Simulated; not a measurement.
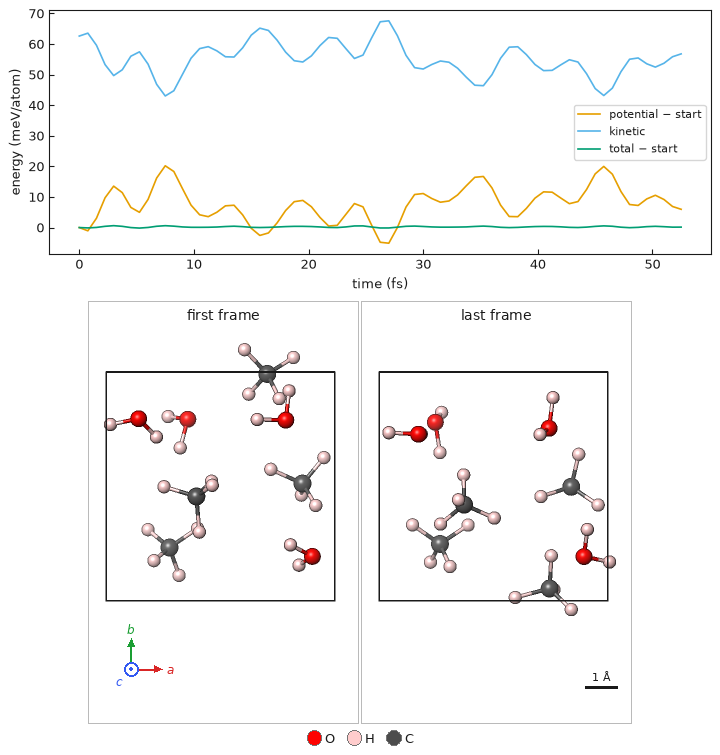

A Born-Oppenheimer molecular dynamics run of a periodic cell with 4 H2O + 4 CH4 at 0.608 g/cm³, 52 fs long. It starts from the last geometry of an earlier run, with fresh velocities. A ball-and-stick model of the simulation cell, seen along the c axis.

These are results of DFT r2SCAN, scalar-relativistic, plane waves, PAW, not measurements. Run with plane-wave cutoff 500 eV; k-point mesh 1 × 1 × 1; Fermi-Dirac smearing 0.02 eV; low-accuracy preset; constant energy (NVE); velocities drawn for 500 K; time step 0.75 fs.

How well is the energy conserved, and can the run be trusted?

Answer. The total energy stays between −0.17 and 0.62 meV per atom of its start. A straight-line fit has a slope that amounts to +0.029 meV per atom over 52 fs (under 0.1 % of the mean kinetic energy), and the ripple about it is 3.5 % of the kinetic energy's fluctuation. With a drift under 2 % and a ripple under 7 %, the integration is accurate. Over the second half the temperature averages 428 K (spread ±42 K). The potential energy in the second half lies on average 9.2 meV per atom above the first frame.

Limits of the set-up: the program's low-accuracy preset was used; the periodic images lie only 7.2 Å apart, so the values are limited by the cell's size.

Cost: 16 min on 1 thread of Arm Neoverse V1, with other jobs on the host, peak memory 0.77 GiB.
